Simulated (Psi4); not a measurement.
## Single-point calculation of F2

System: F2, SMILES FF.
Method: M06-2X/def2-TZVPD, RKS (Psi4 1.11).

The geometry comes from this level: PBE0-D4/def2-TZVP.

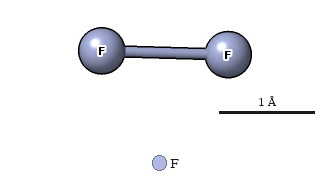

Fig. 1: The structure as given in the input (ball-and-stick view, seen at a tilt). Bond lengths as drawn: F–F 1.38 Å.

### The input (run.py)
```python
import psi4

psi4.set_memory('1600 MB')
psi4.set_num_threads(1)
psi4.core.set_output_file('f2.out', False)

molecule = psi4.geometry("""
0 1
F     -0.583900     0.212400    -0.295000
F      0.583900    -0.212400     0.295000
symmetry c1
""")

psi4.set_options({
    'puream': True,
    'scf_type': 'df',
    'dft_radial_points': 99,
    'dft_spherical_points': 590,
    'df_basis_scf': 'cc-pvqz-jkfit',
})

result = psi4.energy('m06-2x/def2-TZVPD', molecule=molecule)
print(f'total energy {result:.8f} hartree = {result * 27.211386:.5f} eV')
for k, v in sorted(psi4.core.scalar_variables().items()):
    print(f'{k:45s} {v:18.10f}')
```

Command:
```bash
python run.py
```

### Log
```
=> Loading Basis Set <=

    Name: DEF2-TZVPD
    Role: ORBITAL
    Keyword: BASIS

         ---------------------------------------------------------
                                   SCF
                              RKS Reference
                        1 Threads,   1525 MiB Core
         ---------------------------------------------------------

  ==> Geometry <==

    Molecular point group: c1
    Full point group: D_inf_h

    Geometry (in Angstrom), charge = 0, multiplicity = 1:

       Center              X                  Y                   Z               Mass
    ------------   -----------------  -----------------  -----------------  -----------------
         F           -0.687806637072     0.000000000000     0.000000000000    18.998403162730
         F            0.687806637072    -0.000000000000    -0.000000000000    18.998403162730

  Running in c1 symmetry.

  Rotational constants: A = ************  B =      0.93781  C =      0.93781 [cm^-1]
  Rotational constants: A = ************  B =  28114.95415  C =  28114.95415 [MHz]
  Nuclear repulsion =   31.159450748216873

  Charge       = 0
  Multiplicity = 1
  Electrons    = 18
  Nalpha       = 9
  Nbeta        = 9

  ==> Algorithm <==

  SCF Algorithm Type is DF.
  DIIS enabled.
  MOM disabled.
  Fractional occupation disabled.
  Guess Type is SAD.
  Energy threshold   = 1.00e-06
  Density threshold  = 1.00e-06
  Integral threshold = 1.00e-12

  ==> Primary Basis <==

  Basis Set: DEF2-TZVPD
    Blend: DEF2-TZVPD
    Number of shells: 28
    Number of basis functions: 80
    Number of Cartesian functions: 92
    Spherical Harmonics?: true
    Max angular momentum: 3

  ==> DFT Potential <==

   => LibXC <=

    Version 7.1.2

   => Composite Functional: M06-2X <=

    Deriv               =              1
    GGA                 =           TRUE
    Meta                =           TRUE

    Exchange Hybrid     =           TRUE
    MP2 Hybrid          =          FALSE

   => Exchange Functionals <=

    1.0000   XC_HYB_MGGA_X_M06_2X

   => Exact (HF) Exchange <=

    0.5400               HF

   => Correlation Functionals <=

    1.0000   XC_MGGA_C_M06_2X

   => LibXC Density Thresholds  <==

    XC_MGGA_C_M06_2X:  1.00E-12
    XC_HYB_MGGA_X_M06_2X:  1.00E-15

   => Molecular Quadrature <=

    Radial Scheme          =       TREUTLER
    Pruning Scheme         =           NONE
    Nuclear Scheme         =       TREUTLER

    Blocking Scheme        =         OCTREE
    BS radius alpha        =              1
    Pruning alpha          =              1
    Radial Points          =             99
    Spherical Points       =            590
    Total Points           =         115212
    Total Blocks           =            924
    Max Points             =            256
    Max Functions          =             79
    Weights Tolerance      =       1.00E-15

   => Loading Basis Set <=

    Name: CC-PVQZ-JKFIT
    Role: JKFIT
    Keyword: DF_BASIS_SCF

  ==> Integral Setup <==

  DFHelper Memory: AOs need 0.012 GiB; user supplied 0.517 GiB.
  SCF_SUBTYPE=INCORE selected. In-core MEM_DF algorithm will be used.
  Using in-core AOs.

  ==> MemDFJK: Density-Fitted J/K Matrices <==

    J tasked:                   Yes
    K tasked:                   Yes
    wK tasked:                   No
    Memory [MiB]:               529
    Algorithm:                 Core
    Schwarz Cutoff:           1E-12
    Mask sparsity (%):       0.0938
    Fitting Condition:        1E-10

   => Auxiliary Basis Set <=

  Basis Set: CC-PVQZ-JKFIT
    Blend: CC-PVQZ-JKFIT
    Number of shells: 56
    Number of basis functions: 212
    Number of Cartesian functions: 284
    Spherical Harmonics?: true
    Max angular momentum: 5

  Cached 100.0% of DFT collocation blocks in 0.600 [GiB].

  Minimum eigenvalue in the overlap matrix is 9.2911279373E-04.
  Reciprocal condition number of the overlap matrix is 1.8499202970E-04.
    Using symmetric orthogonalization.

  ==> Pre-Iterations <==

  SCF Guess: Superposition of Atomic Densities via on-the-fly atomic UHF (no occupation information).

   -------------------------
    Irrep   Nso     Nmo
   -------------------------
     A         80      80
   -------------------------
    Total      80      80
   -------------------------

  ==> Iterations <==

                           Total Energy        Delta E     RMS |[F,P]|

   @DF-RKS iter SAD:  -199.15321816255792   -1.99153e+02   0.00000e+00
   @DF-RKS iter   1:  -199.50684393860479   -3.53626e-01   3.07804e-03 DIIS/ADIIS
   @DF-RKS iter   2:  -199.51997958877632   -1.31357e-02   1.31218e-03 DIIS/ADIIS
   @DF-RKS iter   3:  -199.52244831678729   -2.46873e-03   1.65601e-04 DIIS/ADIIS
   @DF-RKS iter   4:  -199.52249129531214   -4.29785e-05   7.07832e-05 DIIS
   @DF-RKS iter   5:  -199.52249931496664   -8.01965e-06   6.83116e-06 DIIS
   @DF-RKS iter   6:  -199.52249939158327   -7.66166e-08   3.90855e-07 DIIS
  Energy and wave function converged.

  ==> Post-Iterations <==

   Electrons on quadrature grid:
      Ntotal   =   18.0000000003 ; deviation = 2.957e-10

    Orbital Energies [Eh]
    ---------------------

    Doubly Occupied:

       1A    -25.361419     2A    -25.361293     3A     -1.525619
       4A     -1.247776     5A     -0.689156     6A     -0.664093
       7A     -0.664093     8A     -0.515278     9A     -0.515278

    Virtual:

      10A     -0.056728    11A      0.073392    12A      0.090334
      13A      0.094803    14A      0.094803    15A      0.143796
      16A      0.143796    17A      0.152711    18A      0.333381
      19A      0.448772    20A      0.448773    21A      0.564357
      22A      0.579149    23A      0.598742    24A      0.598742
      25A      0.631439    26A      0.631439    27A      0.636782
      28A      0.636783    29A      0.700195    30A      0.700195
      31A      0.857660    32A      0.999283    33A      1.057387
      34A      1.057387    35A      1.126931    36A      1.519498
      37A      1.927381    38A      1.927381    39A      2.162272
      40A      2.162277    41A      2.222566    42A      2.331515
      43A      2.331520    44A      2.612209    45A      2.612209
      46A      3.030803    47A      3.232307    48A      3.232307
      49A      3.324870    50A      3.580803    51A      3.580803
      52A      3.776851    53A      4.049873    54A      4.965742
      55A      6.408880    56A      6.408880    57A      6.581594
      58A      6.653555    59A      6.653573    60A      6.842958
      61A      6.842958    62A      6.878272    63A      6.878272
      64A      7.005013    65A      7.005027    66A      7.420204
      67A      7.420204    68A      7.939447    69A      8.333334
      70A      8.333382    71A      8.357371    72A      8.357371
      73A      8.457147    74A      8.457186    75A      8.826047
      76A      8.896107    77A      8.896107    78A     10.079430
      79A     56.727220    80A     57.738864

    Final Occupation by Irrep:
              A
    DOCC [     9 ]
    NA   [     9 ]
    NB   [     9 ]

  @DF-RKS Final Energy:  -199.52249939158327

   => Energetics <=

    Nuclear Repulsion Energy =             31.1594507482168730
    One-Electron Energy =                -340.0815907770461308
    Two-Electron Energy =                 119.3319964249111820
    DFT Exchange-Correlation Energy =      -9.9323557876652071
    Empirical Dispersion Energy =           0.0000000000000000
    VV10 Nonlocal Energy =                  0.0000000000000000
    Total Energy =                       -199.5224993915832670

Computation Completed

Properties will be evaluated at   0.000000,   0.000000,   0.000000 [a0]

Properties computed using the SCF density matrix

 Multipole Moments:

 ------------------------------------------------------------------------------------
     Multipole            Electronic (a.u.)      Nuclear  (a.u.)        Total (a.u.)
 ------------------------------------------------------------------------------------

 L = 1.  Multiply by 2.5417464519 to convert [e a0] to [Debye]
 Dipole X            :         -0.0000000            0.0000000           -0.0000000
 Dipole Y            :         -0.0000000            0.0000000           -0.0000000
 Dipole Z            :          0.0000000            0.0000000            0.0000000
 Magnitude           :                                                    0.0000000

 ------------------------------------------------------------------------------------

	total time  =          5 seconds =       0.08 minutes
```

### Standard output
```
total energy -199.52249939 hartree = -5429.28375 eV
CURRENT ENERGY                                   -199.5224993916
CURRENT REFERENCE ENERGY                         -199.5224993916
DD SOLVATION ENERGY                                 0.0000000000
DFT FUNCTIONAL TOTAL ENERGY                      -199.5224993916
DFT TOTAL ENERGY                                 -199.5224993916
DFT VV10 ENERGY                                     0.0000000000
DFT XC ENERGY                                      -9.9323557877
GRID ELECTRONS ALPHA                                9.0000000001
GRID ELECTRONS BETA                                 9.0000000001
GRID ELECTRONS TOTAL                               18.0000000003
NUCLEAR REPULSION ENERGY                           31.1594507482
ONE-ELECTRON ENERGY                              -340.0815907770
PCM POLARIZATION ENERGY                             0.0000000000
PE ENERGY                                           0.0000000000
SCF ITERATION ENERGY                             -199.5224993916
SCF ITERATIONS                                      6.0000000000
SCF TOTAL ENERGY                                 -199.5224993916
TWO-ELECTRON ENERGY                               119.3319964249
XC GRID RADIAL POINTS                              99.0000000000
XC GRID SPHERICAL POINTS                          590.0000000000
XC GRID TOTAL POINTS                           115212.0000000000
```

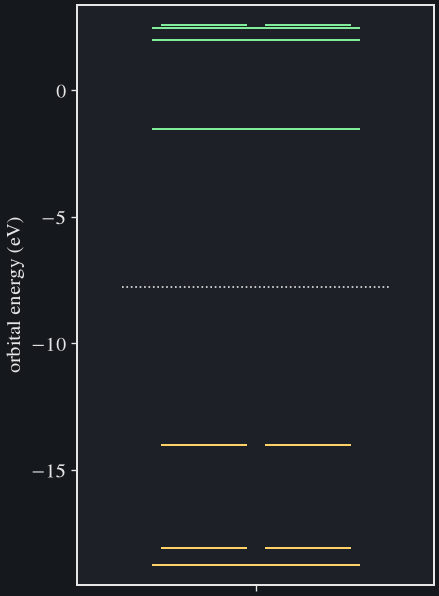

Fig. 2: Orbital energies near the frontier; the dotted line parts filled from empty levels, and levels within 0.02 eV of each other stand side by side. Highest filled −14.02 eV, lowest empty −1.54 eV, 12.48 eV apart.

### Summary

- outcome: converged
- total energy: −199.522499 hartree
- basis functions: 80
- HOMO: −14.02 eV
- LUMO: −1.54 eV
- dipole moment: 0.00 D
- hardware: 1 thread of Intel Xeon @ 2.50GHz (Skylake/Cascade Lake), 12 GiB of memory available, shared host
- wall time: 7.2 s
- peak memory: 0.83 GiB
